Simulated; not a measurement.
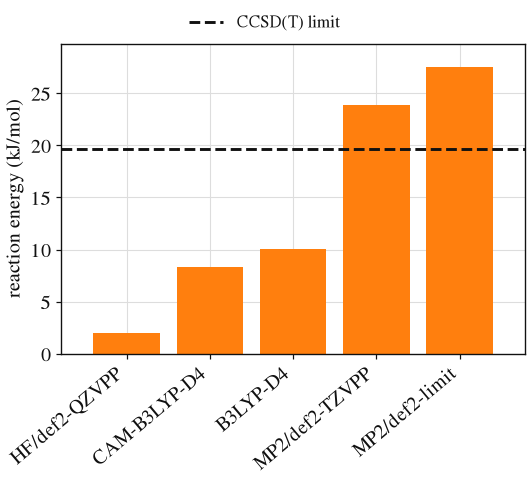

Electronic reaction energy of C₂H₅NO (NC1CO1) + HF (F) → C₂H₃FO (FC1CO1) + NH₃ (N) (SMILES in brackets) at several levels (functionals in def2-TZVPP unless a basis is named), isolated molecules at PBE0-D4 triple-zeta geometries, minima by their frequencies, no zero-point or thermal terms. The line is frozen-core CCSD(T) at the basis limit (MP2 extrapolated from triple and quadruple zeta, plus CCSD(T) less MP2 in a smaller set). The distance of MP2/def2-TZVPP to the limit includes basis error.

### What range do the values span, the line included?

From 2.0 kJ/mol (HF/def2-QZVPP) to 27.6 kJ/mol (MP2/def2-limit).

### Give the values.

```
         level  kJ/mol  less CCSD(T) limit
 HF/def2-QZVPP     2.0               −17.7
  CAM-B3LYP-D4     8.3               −11.3
      B3LYP-D4    10.0                −9.7
MP2/def2-TZVPP    23.9                 4.2
MP2/def2-limit    27.6                 7.9
 CCSD(T) limit    19.7                 0.0
```
